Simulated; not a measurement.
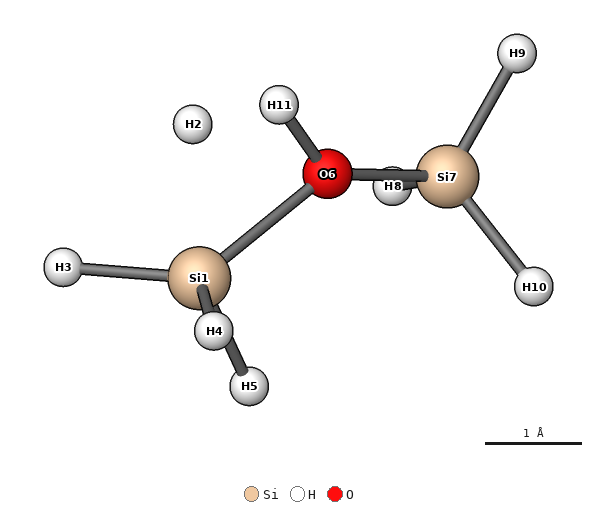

The structure (ball-and-stick view, seen at a tilt; atoms are numbered from 1 in the order of the input).

# Frequency calculation, with input and output: Si2H8O

- system: Si2H8O
- method: RKS PBE/6-31G*

It belongs to a series of runs on one base structure; here: vibrations at the highest image of the band. Figures and captions count atoms from 1; the log counts them from 0 in places.

## Input
```yaml
crystal:
  periodic: [false, false, false]
  atoms:
    - { symbol: Si, position_ang: [-0.052836, 0.147742, -0.111073] }
    - { symbol: H, position_ang: [-0.188829, 0.539856, 1.582991] }
    - { symbol: H, position_ang: [1.175146, -0.668243, 0.173059] }
    - { symbol: H, position_ang: [0.242383, 1.587509, -0.420106] }
    - { symbol: H, position_ang: [-0.502693, -0.393904, -1.460075] }
    - { symbol: O, position_ang: [-1.747988, -0.383508, 0.569551] }
    - { symbol: Si, position_ang: [-3.205735, -1.172758, 0.104788] }
    - { symbol: H, position_ang: [-2.953555, -2.62626, -0.140434] }
    - { symbol: H, position_ang: [-4.144572, -0.997067, 1.254574] }
    - { symbol: H, position_ang: [-3.752929, -0.523582, -1.124642] }
    - { symbol: H, position_ang: [-1.261292, 0.057415, 1.488566] }
basis:
  gaussian: { orbitals: "6-31G*" }
hamiltonian:
  xc: pbe
phonons: {}
```

Run as:
```bash
dft run input.yaml --threads 1 --pin off --max-ram 2048MiB --backend cpu --events-out ev --progress --plain --runs-dir out
```

## What the program printed
```
Engine: dft, aarch64-unknown-linux-gnu
Functional definition: PBE
  parameter kappa = 0.804
  parameter beta = 0.06672455060314922
  exchange = pbe_x(kappa = kappa, mu = beta*pi^2/3)
  correlation = pbe_c(beta = beta)
915 factors; their error is unknown
mean field evaluation 1: about -17915.0846 eV, gradient 4.7e1 eV
mean field evaluation 2: about -17896.8594 eV, gradient 1.1e2 eV
mean field evaluation 4: about -17919.1331 eV, gradient 3.1e0 eV
mean field evaluation 8: about -17919.1723 eV, gradient 3.0e-2 eV
mean field evaluation 16: about -17919.0966 eV, gradient 2.7e-5 eV
mean field -17919.09658028 eV, -658.5146533254 hartree, gradient 2.7e-5 eV, S^2 0.000000; 0 other end points of the search recorded, 0 dependent functions left out
the calculation of the forces begins
reference -17919.09662068 eV, -658.5146548100 hartree; 22, 22 occupied and 47, 47 virtual orbitals, 915 factors
these checks for a lower state are left out or cut short: stability, starts, cluster_reference, orbital_swaps, neighbouring_geometries, increment
915 factors; their error is unknown
mean field -17919.09651434 eV, -658.5146509021 hartree, gradient 1.1e-6 eV, S^2 0.000000; 0 other end points of the search recorded, 0 dependent functions left out
[... from here on the field's lines of each further geometry are left out, up to the last ...]
the calculation of the forces begins
reference -17919.09661309 eV, -658.5146545311 hartree; 22, 22 occupied and 47, 47 virtual orbitals, 915 factors
these checks for a lower state are left out or cut short: stability, starts, cluster_reference, orbital_swaps, neighbouring_geometries, increment
915 factors; their error is unknown
mean field -17919.09651664 eV, -658.5146509867 hartree, gradient 1.3e-6 eV, S^2 0.000000; 0 other end points of the search recorded, 0 dependent functions left out
the calculation of the forces begins
reference -17919.09655704 eV, -658.5146524714 hartree; 22, 22 occupied and 47, 47 virtual orbitals, 915 factors
WARN: phonons: modes at or below zero, which the zero-point energy, F, S and C_V leave out: 2, the lowest at -1178.66 cm⁻¹. A minimum has none, and a first-order saddle one
Total energy: -17919.09662068 eV, -658.5146548100 hartree
Atom 0 at    -0.052836     0.147742    -0.111073 Å, force     0.003325    -0.001304     0.001973 eV/Å
Atom 1 at    -0.188829     0.539856     1.582991 Å, force    -0.003901    -0.003250    -0.001928 eV/Å
Atom 2 at     1.175146    -0.668243     0.173059 Å, force     0.002081     0.000805     0.002892 eV/Å
Atom 3 at     0.242383     1.587509    -0.420106 Å, force    -0.001765    -0.002583    -0.002005 eV/Å
Atom 4 at    -0.502693    -0.393904    -1.460075 Å, force     0.000733     0.001910    -0.002477 eV/Å
Atom 5 at    -1.747988    -0.383508     0.569551 Å, force    -0.000437     0.000438    -0.016452 eV/Å
Atom 6 at    -3.205735    -1.172758     0.104788 Å, force    -0.000380     0.001601     0.005862 eV/Å
Atom 7 at    -2.953555    -2.626260    -0.140434 Å, force     0.001167     0.000390    -0.000896 eV/Å
Atom 8 at    -4.144572    -0.997067     1.254574 Å, force     0.001298    -0.000483     0.001520 eV/Å
Atom 9 at    -3.752929    -0.523582    -1.124642 Å, force    -0.001458     0.000398     0.000359 eV/Å
Atom 10 at    -1.261292     0.057415     1.488566 Å, force    -0.000663     0.002077     0.011152 eV/Å
Dipole moment:    -0.450969    -0.180678     0.067447 e Å
Vibrations: -1178.66 -38.01 38.24 128.77 224.50 428.32 646.14 672.85 740.50 755.20 819.77 866.51 909.62 921.93 944.34 984.76 991.54 1066.65 1094.80 1557.51 1945.16 2058.74 2155.99 2180.32 2209.46 2225.58 2230.51 cm⁻¹, zero-point energy 1.785232 eV
```

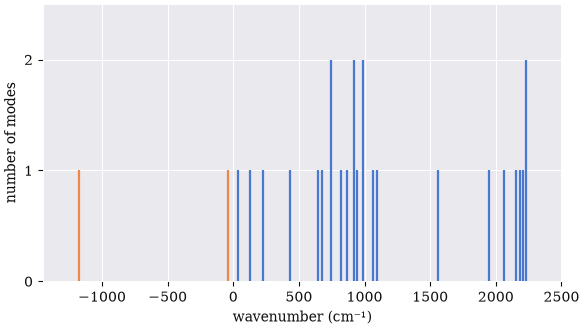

Harmonic vibrational wavenumbers from the force constants; neighbouring modes closer than 15 cm⁻¹ are counted in one stick, and imaginary ones are drawn at negative wavenumbers. 27 modes from 1179i to 2231 cm⁻¹, 2 imaginary beyond 8i (1179i, 37i cm⁻¹): not a minimum.

## Key numbers

| quantity | value |
| --- | --- |
| outcome | converged |
| total energy | −17919.0966 eV |
| mean-field energy | −17919.0966 eV |
| largest force (length of the vector) | 0.016 eV/Å |
| hardware | 1 thread of Arm Neoverse V1, 24 GiB of memory available, shared host |
| wall time | 99 s |
| peak memory | 0.11 GiB |
